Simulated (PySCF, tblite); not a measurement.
# C6H13GaGe: geometry, infrared bands and NMR shifts

Wanted: the infrared bands and NMR shifts of C6H13GaGe (`[GaH2][CH2][C@H]1C=[CH][GeH2][CH2]C1`), by calculation.

Programs: tblite 0.8.0 and PySCF 2.14.0, with density-fitted response routines of our own. Each step states its level of theory. These are calculated values for one molecule in the gas phase, unless marked as measured. Atoms are numbered from 0 throughout.

## 1. The starting structure

21 atoms, charge 0, multiplicity 1; geometry from: force field or distance geometry start.

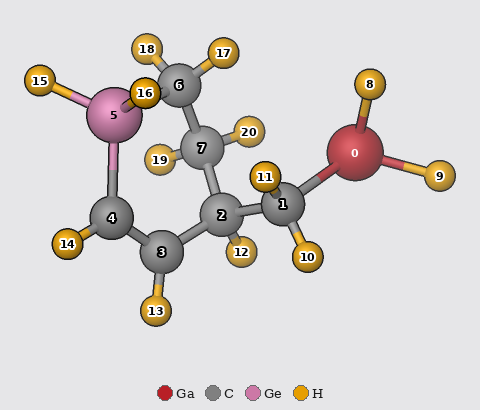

The starting geometry (gallium red, carbon grey, germanium pink, hydrogen amber), atoms numbered.

## 2. Geometry optimisation with GFN2-xTB

What the job is given:

```
{"job": {"kind": "relax", "xc": "GFN2-xTB", "basis": "xTB"}, "charge": 0, "multiplicity": 1}
Ga     2.564800     1.057700    -0.146800
C      1.408200    -0.317500     0.787100
C      0.542600    -0.814900    -0.337700
C     -0.401000    -1.845200     0.135200
C     -1.590300    -1.547700     0.671300
Ge    -2.153800     0.292200     0.805100
C     -0.956500     1.245100    -0.433500
C     -0.067200     0.296000    -1.133400
H      2.282000     2.322700     0.857100
H      4.190900     1.124900     0.093400
H      2.110800    -1.124300     1.093000
H      0.797300     0.036800     1.641000
H      1.223900    -1.337500    -1.022000
H     -0.164300    -2.925600     0.099900
H     -2.292800    -2.284800     1.027500
H     -3.635100     0.494300     0.416500
H     -1.951200     0.809000     2.248300
H     -0.425500     2.058900     0.099700
H     -1.627900     1.734800    -1.170900
H     -0.624800    -0.129500    -1.990800
H      0.761100     0.871600    -1.585600
```

Command:

```bash
$ OMP_NUM_THREADS=1 python probes_run.py task.json out
```

The driver reads the jobs from task.json and runs them one after another.

Standard output:

```text
step      E/eV     max force
  0    -611.61876    2.424
  1    -611.86847    2.153
  2    -612.12253    1.540
  3    -612.30762    1.458
  4    -612.46675    1.051
  5    -612.62891    0.701
  6    -612.70426    0.648
  7    -612.74219    0.346
  8    -612.75956    0.303
  9    -612.77119    0.246
 10    -612.78336    0.229
 11    -612.79120    0.171
 12    -612.79748    0.179
 13    -612.80434    0.187
 14    -612.81257    0.221
 15    -612.82056    0.182
 16    -612.82676    0.184
 17    -612.83171    0.178
 18    -612.83676    0.198
 19    -612.84184    0.201
 20    -612.84622    0.149
 21    -612.85012    0.165
 22    -612.85440    0.175
 23    -612.85969    0.196
 24    -612.86568    0.163
 25    -612.87117    0.155
 26    -612.87568    0.156
 27    -612.87961    0.143
 28    -612.88276    0.123
 29    -612.88465    0.076
 30    -612.88568    0.067
 31    -612.88653    0.076
 32    -612.88747    0.088
 33    -612.88840    0.086
 34    -612.88925    0.076
 35    -612.89007    0.073
 36    -612.89097    0.080
 37    -612.89198    0.065
 38    -612.89302    0.074
 39    -612.89406    0.084
 40    -612.89511    0.083
 41    -612.89615    0.072
 42    -612.89705    0.071
 43    -612.89772    0.068
 44    -612.89818    0.056
 45    -612.89853    0.050
 46    -612.89885    0.037
 47    -612.89918    0.048
 48    -612.89953    0.064
 49    -612.89993    0.065
 50    -612.90031    0.046
 51    -612.90065    0.035
 52    -612.90093    0.042
 53    -612.90119    0.040
 54    -612.90147    0.041
 55    -612.90178    0.041
 56    -612.90211    0.042
 57    -612.90239    0.048
 58    -612.90259    0.034
 59    -612.90276    0.031
 60    -612.90294    0.028
 61    -612.90313    0.039
 62    -612.90329    0.037
 63    -612.90341    0.022
 64    -612.90350    0.025
 65    -612.90359    0.029
 66    -612.90368    0.027
 67    -612.90378    0.025
 68    -612.90387    0.022
 69    -612.90398    0.029
 70    -612.90408    0.032
 71    -612.90417    0.026
 72    -612.90427    0.030
 73    -612.90440    0.040
 74    -612.90458    0.048
 75    -612.90478    0.041
 76    -612.90494    0.027
 77    -612.90505    0.026
 78    -612.90516    0.035
 79    -612.90527    0.041
 80    -612.90540    0.036
 81    -612.90553    0.026
 82    -612.90563    0.027
 83    -612.90573    0.025
 84    -612.90582    0.023
 85    -612.90592    0.023
 86    -612.90603    0.025
 87    -612.90617    0.032
 88    -612.90631    0.034
 89    -612.90646    0.030
 90    -612.90658    0.030
 91    -612.90667    0.023
 92    -612.90675    0.023
 93    -612.90682    0.022
 94    -612.90688    0.016
 95    -612.90693    0.014
 96    -612.90696    0.013
 97    -612.90699    0.012
 98    -612.90701    0.012
 99    -612.90704    0.012
100    -612.90707    0.013
101    -612.90709    0.011
102    -612.90711    0.012
103    -612.90713    0.015
104    -612.90717    0.020
105    -612.90720    0.016
106    -612.90722    0.008
```

The steps of the relaxation: (not every step is listed)

| step | energy from step 0 (eV) | largest force (eV/Å) |
| --- | --- | --- |
| 0 | 0.0000 | 2.4243 |
| 1 | -0.2497 | 2.1528 |
| 2 | -0.5038 | 1.5398 |
| 3 | -0.6889 | 1.4577 |
| 4 | -0.8480 | 1.0507 |
| 5 | -1.0102 | 0.7014 |
| 6 | -1.0855 | 0.6485 |
| 7 | -1.1234 | 0.3459 |
| 8 | -1.1408 | 0.3025 |
| 17 | -1.2130 | 0.1783 |
| 26 | -1.2569 | 0.1563 |
| 35 | -1.2713 | 0.0731 |
| 44 | -1.2794 | 0.0562 |
| 53 | -1.2824 | 0.0399 |
| 62 | -1.2845 | 0.0368 |
| 71 | -1.2854 | 0.0260 |
| 80 | -1.2866 | 0.0361 |
| 89 | -1.2877 | 0.0297 |
| 98 | -1.2883 | 0.0124 |
| 101 | -1.2883 | 0.0110 |
| 102 | -1.2884 | 0.0117 |
| 103 | -1.2884 | 0.0151 |
| 104 | -1.2884 | 0.0200 |
| 105 | -1.2884 | 0.0158 |
| 106 | -1.2885 | 0.0079 |

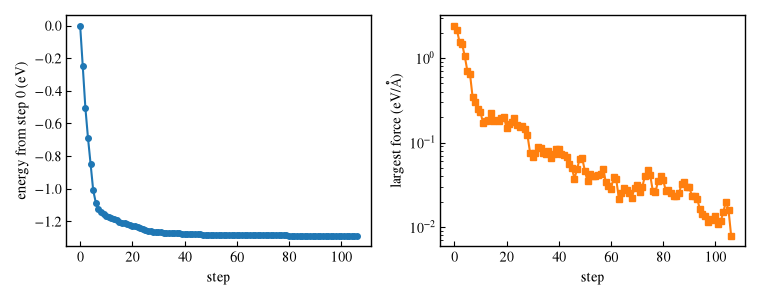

Energy and largest force along the relaxation.

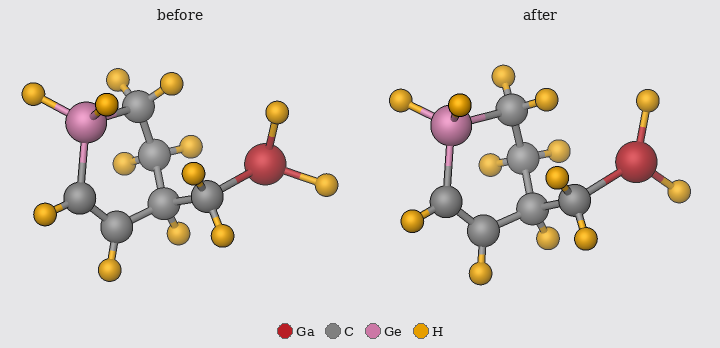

The geometry before (left) and after (right).

Distances of close pairs at the start and the end, largest changes first:

| bond | before (Å) | after (Å) | change (Å) |
| --- | --- | --- | --- |
| Ga0–H9 | 1.645 | 1.586 | -0.059 |
| Ga0–H8 | 1.640 | 1.583 | -0.057 |
| C6–C7 | 1.477 | 1.521 | +0.044 |
| Ge5–H16 | 1.546 | 1.505 | -0.041 |
| C1–C2 | 1.504 | 1.543 | +0.039 |
| Ge5–H15 | 1.545 | 1.506 | -0.038 |
| C2–C7 | 1.496 | 1.534 | +0.037 |
| C2–C3 | 1.475 | 1.503 | +0.028 |

The final coordinates are the input of the step that follows.

## 3. Harmonic vibrations with GFN2-xTB

What the job is given:

```
{"job": {"kind": "ir", "xc": "GFN2-xTB", "basis": "xTB"}, "charge": 0, "multiplicity": 1}
Ga     2.564325     1.192835     0.222386
C      1.401778    -0.342194     0.876852
C      0.586794    -0.856374    -0.327760
C     -0.417350    -1.870023     0.144484
C     -1.614093    -1.568256     0.633812
Ge    -2.210781     0.275535     0.750639
C     -0.834472     1.282082    -0.255545
C     -0.043753     0.302670    -1.109696
H      2.253826     2.734364     0.402274
H      3.921870     0.949805    -0.560191
H      1.992815    -1.174160     1.282350
H      0.712983    -0.028322     1.673280
H      1.282827    -1.360625    -1.014117
H     -0.085440    -2.902383     0.101867
H     -2.261414    -2.368113     0.967703
H     -3.589104     0.431712     0.163469
H     -2.314592     0.738390     2.178935
H     -0.159918     1.805505     0.431374
H     -1.286503     2.038377    -0.898998
H     -0.690407    -0.109354    -1.890406
H      0.781689     0.845472    -1.618481
```

Standard output:

```text
mode    cm-1     km/mol
  1      46.1      0.55
  2      75.2      0.45
  3      85.7      0.70
  4     113.7      1.10
  5     176.5      0.03
  6     234.9      3.67
  7     288.8     13.16
  8     307.1     20.04
  9     348.0     42.52
 10     364.7     15.87
 11     428.6    148.88
 12     443.3     25.27
 13     454.9    110.39
 14     552.8     13.59
 15     571.4      7.32
 16     577.5     44.56
 17     590.1      4.62
 18     626.1     50.81
 19     687.5    179.91
 20     724.0      6.03
 21     727.9    575.42
 22     747.9     87.39
 23     812.6     99.54
 24     821.9     14.04
 25     851.1    187.77
 26     927.0     11.34
 27     932.9      0.33
 28    1001.1     15.83
 29    1019.2      1.94
 30    1062.6      2.56
 31    1110.7     11.54
 32    1149.7      4.68
 33    1152.7      0.96
 34    1173.0     13.95
 35    1200.0      3.74
 36    1263.2      2.18
 37    1285.3      0.97
 38    1316.1      1.25
 39    1319.9      4.45
 40    1351.4      5.21
 41    1434.4      2.75
 42    1454.3      4.59
 43    1465.2      2.54
 44    1539.3    305.01
 45    1579.4    756.42
 46    1656.4     36.48
 47    1942.2    331.66
 48    1997.4    474.63
 49    2727.0    185.78
 50    2869.5      3.24
 51    2874.9    102.04
 52    2891.8     24.40
 53    2901.3     57.86
 54    2944.9     40.18
 55    2967.0     30.69
 56    3008.0     50.29
 57    3035.2     66.68
```

The strongest bands and the atoms that carry them (share of the mass-weighted mode):

| cm⁻¹ | km/mol | atoms |
| --- | --- | --- |
| 688 | 179.9 | H10 15 %, H16 15 %, H11 13 %, C1 13 % |
| 728 | 575.4 | H8 45 %, H9 37 % |
| 851 | 187.8 | H15 47 %, H16 47 % |
| 1539 | 305.0 | H9 55 %, H8 42 % |
| 1579 | 756.4 | H8 55 %, H9 43 % |
| 1942 | 331.7 | H15 56 %, H16 44 % |
| 1997 | 474.6 | H16 55 %, H15 43 % |
| 2727 | 185.8 | H20 93 % |

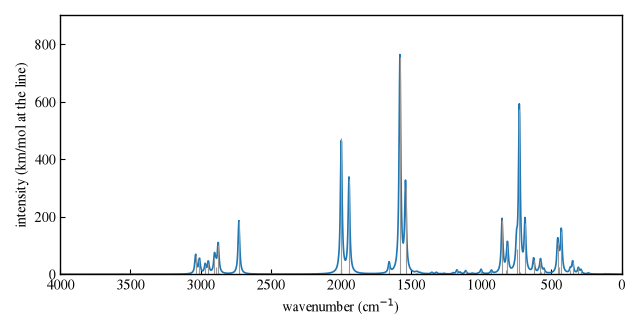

The infrared spectrum from these modes, unscaled. Lines are broadened to a width of 14 cm⁻¹ (Lorentzian).

## 4. Shielding tensors: PBE0/pcSseg-1

Settings changed since step 3:

```diff
@@ -1,2 +1,2 @@
-{"job": {"kind": "ir", "xc": "GFN2-xTB", "basis": "xTB"}, "charge": 0, "multiplicity": 1}
+{"job": {"kind": "nmr", "xc": "PBE0", "basis": "pcSseg-1"}, "charge": 0, "multiplicity": 1}
 Ga     2.564325     1.192835     0.222386
```

Method: GIAO PBE0/pcSseg-1 NMR shielding, non-relativistic, gas phase.

Standard output:

```text
coarse grid: 78048 points
cycle   1  E = -4236.8601194830  dE = -4.332e-01  |g| = 1.322e+00  |ddm| = 4.322e+00
cycle   2  E = -4236.7615020910  dE =  9.862e-02  |g| = 1.484e+00  |ddm| = 1.516e+00
cycle   3  E = -4237.0070762224  dE = -2.456e-01  |g| = 1.417e-01  |ddm| = 1.014e+00
cycle   4  E = -4237.0102470777  dE = -3.171e-03  |g| = 6.630e-02  |ddm| = 1.807e-01
cycle   5  E = -4237.0111751314  dE = -9.281e-04  |g| = 1.313e-02  |ddm| = 6.696e-02
cycle   6  E = -4237.0112121079  dE = -3.698e-05  |g| = 5.286e-03  |ddm| = 1.451e-02
cycle   7  E = -4237.0112183387  dE = -6.231e-06  |g| = 8.427e-04  |ddm| = 5.061e-03
final grid: 163416 points
cycle   8  E = -4237.0111325644  dE =  2.113e-08  |g| = 1.188e-03  |ddm| = 3.383e-03
cycle   9  E = -4237.0111319609  dE =  6.035e-07  |g| = 1.960e-03  |ddm| = 2.557e-03
cycle  10  E = -4237.0111329082  dE = -9.473e-07  |g| = 1.713e-04  |ddm| = 1.610e-03
cycle  11  E = -4237.0111329152  dE = -7.018e-09  |g| = 3.415e-05  |ddm| = 1.759e-04
cycle  12  E = -4237.0111329155  dE = -3.001e-10  |g| = 4.970e-06  |ddm| = 4.345e-05
converged SCF energy = -4237.0111329155

GIAO shielding tensors (ppm)
atom      isotropic    diamagn.    paramagn.     s11        s22        s33       span
  0 Ga    1132.773    2636.498   -1503.725    935.184   1042.188   1420.947    485.763
  1 C      155.931     251.997     -96.067    121.295    162.351    184.147     62.852
  2 C      147.806     248.984    -101.178    133.157    153.566    156.696     23.539
  3 C       18.822     253.800    -234.978   -111.746     17.874    150.339    262.085
  4 C       61.083     257.536    -196.453    -52.204     59.069    176.383    228.587
  5 Ge    1536.426    2753.881   -1217.455   1478.520   1518.409   1612.348    133.828
  6 C      179.467     250.050     -70.582    173.637    176.670    188.095     14.458
  7 C      148.177     248.930    -100.753    130.540    153.399    160.593     30.052
  8 H       24.786      27.432      -2.645     19.281     22.183     32.894     13.613
  9 H       24.936      27.571      -2.635     19.367     21.109     34.332     14.965
 10 H       29.769      30.637      -0.868     25.816     27.740     35.750      9.934
 11 H       30.115      31.827      -1.711     26.293     31.236     32.817      6.524
 12 H       28.886      33.386      -4.500     25.725     26.275     34.658      8.933
 13 H       24.003      30.903      -6.900     21.835     23.873     26.303      4.468
 14 H       25.693      29.939      -4.246     23.356     26.201     27.522      4.167
 15 H       27.677      28.715      -1.038     21.070     21.865     40.096     19.026
 16 H       27.611      28.731      -1.120     20.920     22.470     39.443     18.523
 17 H       29.482      31.348      -1.866     24.074     28.621     35.751     11.678
 18 H       30.346      30.199       0.147     24.799     27.887     38.353     13.554
 19 H       29.547      32.026      -2.479     25.369     27.840     35.431     10.062
 20 H       30.521      32.226      -1.704     26.718     29.036     35.810      9.092
```

Run time: 89 s. Hardware: 1 thread of Arm Neoverse V1, shared host; peak memory 1.2 GiB.

Shifts follow as δ = σ(reference) − σ, with reference shieldings (ppm) from runs at the same level and on the same kind of geometry: 1H TMS 31.72, 13C TMS 186.9, 73Ge GeMe4 1331. The references are single molecules in the gas phase. Atoms listed in one row are averaged.

| atoms | environment | σ (ppm) | δ (ppm) |
| --- | --- | --- | --- |
| C3 | alkene CH | 18.8 | 168.1 |
| C4 | alkene CH | 61.1 | 125.8 |
| C2 | allylic sp3 CH | 147.8 | 39.1 |
| C7 | sp3 CH2 in a ring | 148.2 | 38.7 |
| C1 | sp3 CH2 bonded to Ga | 155.9 | 31.0 |
| C6 | sp3 CH2 bonded to Ge | 179.5 | 7.5 |
| H13 | hydrogen on an alkene CH | 24.00 | 7.71 |
| H8, H9 | hydrogen on a Ga bonded to C | 24.86 | 6.86 |
| H14 | hydrogen on an alkene CH | 25.69 | 6.02 |
| H16 | hydrogen on a germanium bonded to 2 C, in a 6-membered ring | 27.61 | 4.11 |
| H15 | hydrogen on a germanium bonded to 2 C, in a 6-membered ring | 27.68 | 4.04 |
| H12 | hydrogen on an allylic sp3 CH | 28.89 | 2.83 |
| H17 | hydrogen on an sp3 CH2 bonded to Ge | 29.48 | 2.23 |
| H19 | hydrogen on an sp3 CH2 in a ring | 29.55 | 2.17 |
| H10 | hydrogen on an sp3 CH2 bonded to Ga | 29.77 | 1.95 |
| H11 | hydrogen on an sp3 CH2 bonded to Ga | 30.12 | 1.60 |
| H18 | hydrogen on an sp3 CH2 bonded to Ge | 30.35 | 1.37 |
| H20 | hydrogen on an sp3 CH2 in a ring | 30.52 | 1.20 |
| Ga0 | Ga bonded to C, 2 H | 1133 | – |
| Ge5 | germanium bonded to 2 C, 2 H, in a 6-membered ring | 1536 | -205 |

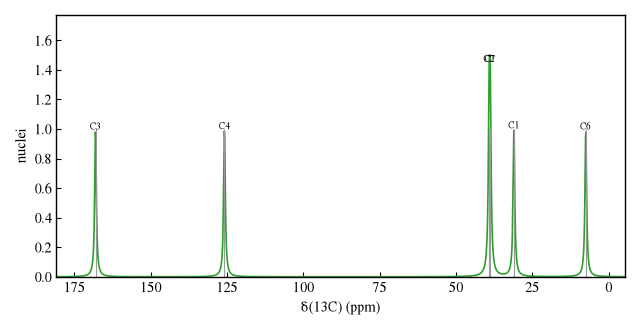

13C lines at the computed shifts, without couplings. Lines are broadened to a width of 0.64 ppm (Lorentzian).

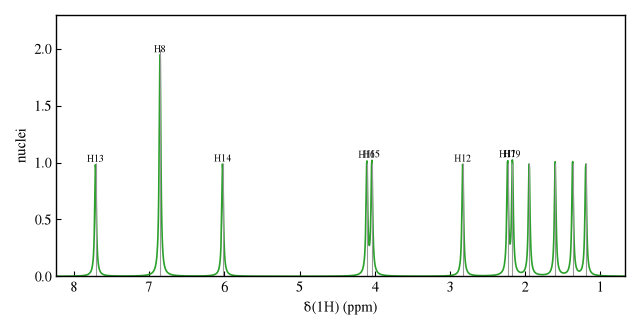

1H lines at the computed shifts, without couplings. Lines are broadened to a width of 0.03 ppm (Lorentzian).

The run also stored atomic charges by several schemes (e):

| atoms | Mulliken | IAO | Hirshfeld | ESP fit |
| --- | --- | --- | --- | --- |
| Ga0 | 0.47 | 0.50 | 0.41 | 0.74 |
| C1 | -0.51 | -0.52 | -0.18 | -0.60 |
| C2 | -0.32 | -0.11 | -0.03 | 0.23 |
| C3 | -0.03 | -0.12 | -0.03 | -0.26 |
| C4 | -0.40 | -0.41 | -0.15 | -0.28 |
| Ge5 | 0.48 | 0.61 | 0.33 | 0.32 |
| C6 | -0.47 | -0.49 | -0.15 | -0.12 |
| C7 | -0.20 | -0.23 | -0.07 | -0.33 |

ESP fit charges:

Ga0 0.74; C1 -0.60; C2 0.23; C3 -0.26; C4 -0.28; Ge5 0.32; C6 -0.12; C7 -0.33; H8 -0.25; H9 -0.27; H10 0.14; H11 0.17; H12 0.03; H13 0.16; H14 0.15; H15 -0.09; H16 -0.08; H17 0.02; H18 0.08; H19 0.14; H20 0.09

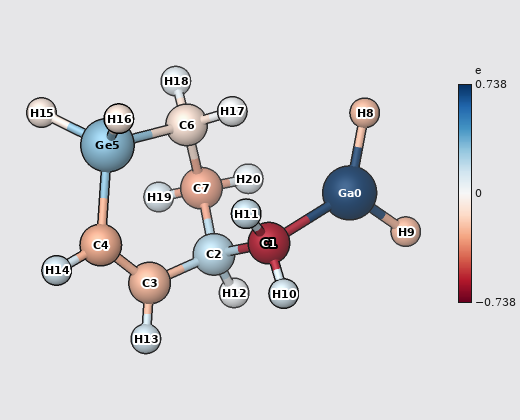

ESP fit charges, as colours on the atoms.

Mayer bond orders: Ga0–C1 0.82, C1–C2 0.98, C2–C3 1.04, C3–C4 1.88, C4–Ge5 0.89, Ge5–C6 0.94, C6–C7 1.01, C7–C2 1.01.

Ring of atoms C2, C3, C4, Ge5, C6, C7: NICS(0) -0.9, NICS(1) -1.8, NICS(1)zz 2.0 ppm (means of both faces).

Orbitals, density, ELF and potential are computed afterwards from the orbital file.

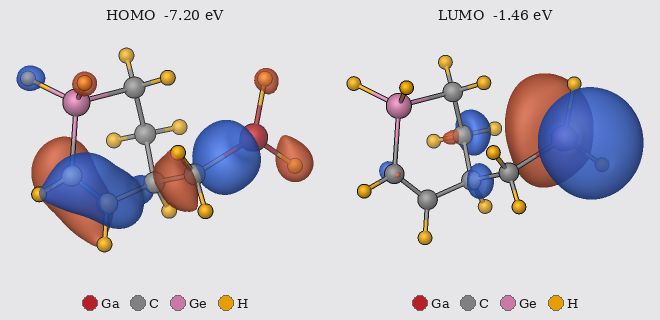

Frontier orbitals at PBE0/pcSseg-1; each surface holds 70 % of the orbital's density, blue and red mark the sign.

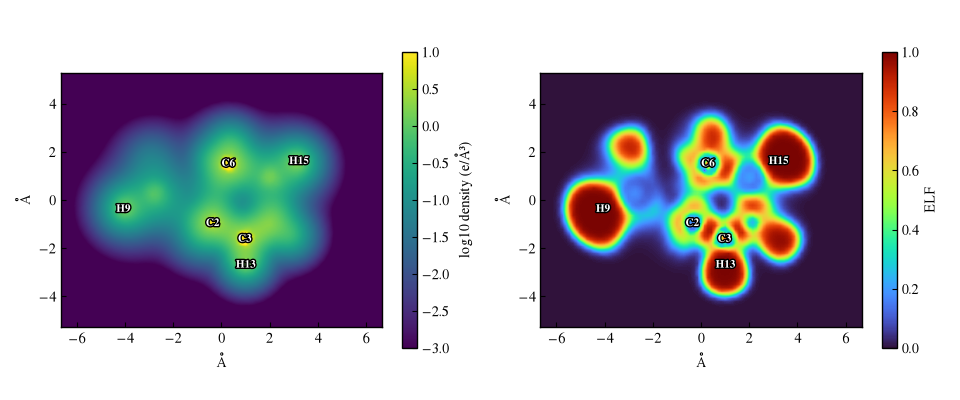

Density (left) and ELF (right) in a plane through or near 6 of the atoms.

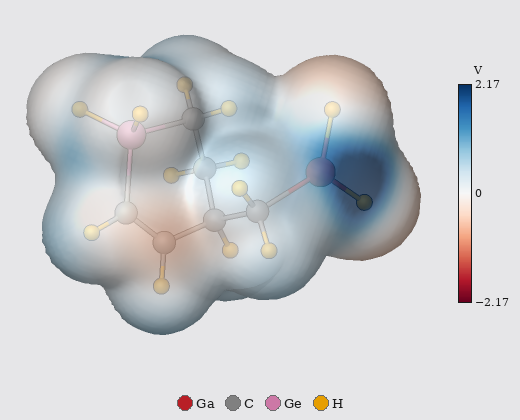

Electrostatic potential on the surface of density 0.002 e/bohr³; red is low, blue high. It runs from -0.53 V near C4 to 2.17 V near Ga0.

## 5. Summary of results

| quantity | value |
| --- | --- |
| strongest single infrared mode (GFN2-xTB) | 1579 cm⁻¹, 756 km/mol |
| zero-point energy (GFN2-xTB) | 97.5 kcal/mol |
| 13C shifts against TMS (PBE0/pcSseg-1) | 168.1, 125.8, 39.1, 38.7, 31.0, 7.5 ppm |
| 1H shifts against TMS (PBE0/pcSseg-1, means over atoms taken as alike) | 7.71, 6.86, 6.02, 4.11, 4.04, 2.83, 2.23, 2.17, 1.95, 1.60, 1.37, 1.20 ppm |
| 73Ge shifts against GeMe4 (PBE0/pcSseg-1) | -205 ppm |
| shieldings of Ga (PBE0/pcSseg-1) | Ga0 1132.8 ppm |
| surface potential, least and greatest | -0.53 V and 2.17 V |

**Reading.** The optimisation took 106 steps and gained 1.288 eV; among the close pairs (by a distance rule), Ga0–H9 changed most, from 1.645 to 1.586 Å. No mode is imaginary among the 57: a minimum at this level. The strongest single mode, at 1579 cm⁻¹, moves mainly H8 and H9. GFN2-xTB is a fitted tight-binding method: band positions and strengths are rough. Its intensities can rank the bands wrongly. At PBE0/pcSseg-1: Shielding is most anisotropic at Ga0 (span 486 ppm, paramagnetic term -1504 ppm). By nearest atom (PBE0/pcSseg-1), the HOMO sits on C4 26 %; C1, C3 about 18 % each and the LUMO on Ga0 44 %; H8, H9, H20 about 13 % each. Spin-orbit coupling is left out, which matters for shieldings and couplings at and beside the heavy atoms.
